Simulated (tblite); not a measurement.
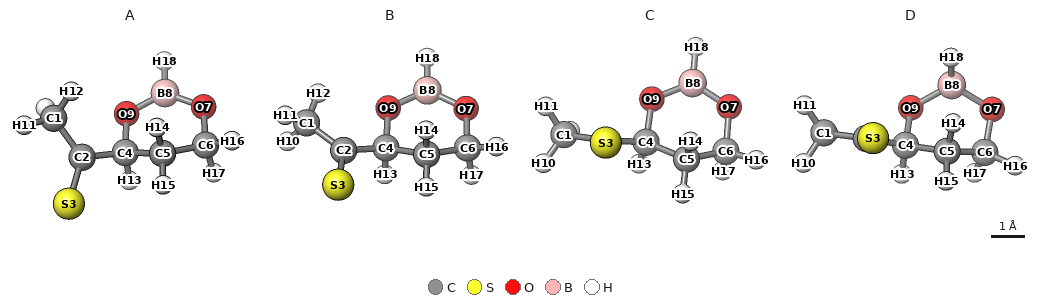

4 geometries from one relaxation of C5H9BO2S, in shuffled order. The picture is a ball-and-stick view, seen at a tilt.

All numbers below come from tblite, GFN2-xTB geometry optimisation, gas phase. 

### Order the frames from highest to lowest energy.

D, C, B, A. They are steps 0, 33, 95, 175, at +297.8 kJ/mol, +13.9 kJ/mol, +4.27 kJ/mol relative to the last. H12 moves most after the best rigid fit: 2.51 Å. By element the largest moves are H 2.51 Å, S 2.37 Å, B 0.72 Å, C 0.72 Å, O 0.28 Å. Some distances before and after: S3–C5 2.727 → 3.278 Å, C5–B8 2.381 → 2.722 Å, C2–S3 1.438 → 1.623 Å, B8–O9 1.479 → 1.355 Å. Bond angles that change, for instance: C6–O7–B8 107.4° → 119.8°, C4–O9–B8 111.0° → 120.1°, O7–B8–O9 116.7° → 124.3°. Among other motions, torsion angles change about C2–C4 by about 75°, B8–O9 by about 75°, O7–B8 by about 55°. Over 175 geometry steps the energy falls by 297.8 kJ/mol. The run took 2.2 s on 1 thread of Arm Neoverse N1, with other jobs on the host.
